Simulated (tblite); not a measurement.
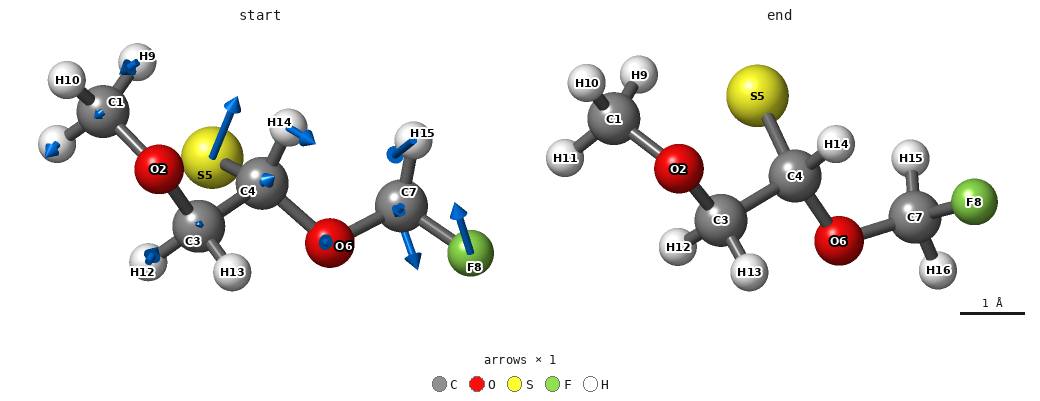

The structure of C4H8FO2S (multiplicity 2) before (left) and after (right) a relaxation, at one scale. The blue arrows give the displacements, at their true length.

Style: ball-and-stick. Shown at a tilt.

Theory: GFN2-xTB geometry optimisation, gas phase (tblite). 

> Describe what moved and what it gained.

S5 moves most after the best rigid fit: 1.25 Å. By element the largest moves are S 1.25 Å, H 1.21 Å, F 0.95 Å, O 0.32 Å, C 0.32 Å. Some distances before and after: O2–C3 1.447 → 1.390 Å, O6–C7 1.422 → 1.371 Å, C4–O6 1.438 → 1.408 Å, C4–S5 1.831 → 1.807 Å. Bond angles that change, for instance: S5–C4–H14 113.3° → 107.2°, C4–C3–H12 113.5° → 108.3°, O6–C7–H16 111.8° → 107.5°. Among other motions, groups turn about O6–C7 by about 85°, C3–C4 by about 25°. Over 130 geometry steps the energy falls by 0.433 eV.

The GFN2-xTB geometry optimisation behind this (16 atoms in its input) took 0.83 s (wall time) on one thread of Arm Neoverse V2, with a peak memory of 0.18 GiB. The host was shared, so the time is rough.
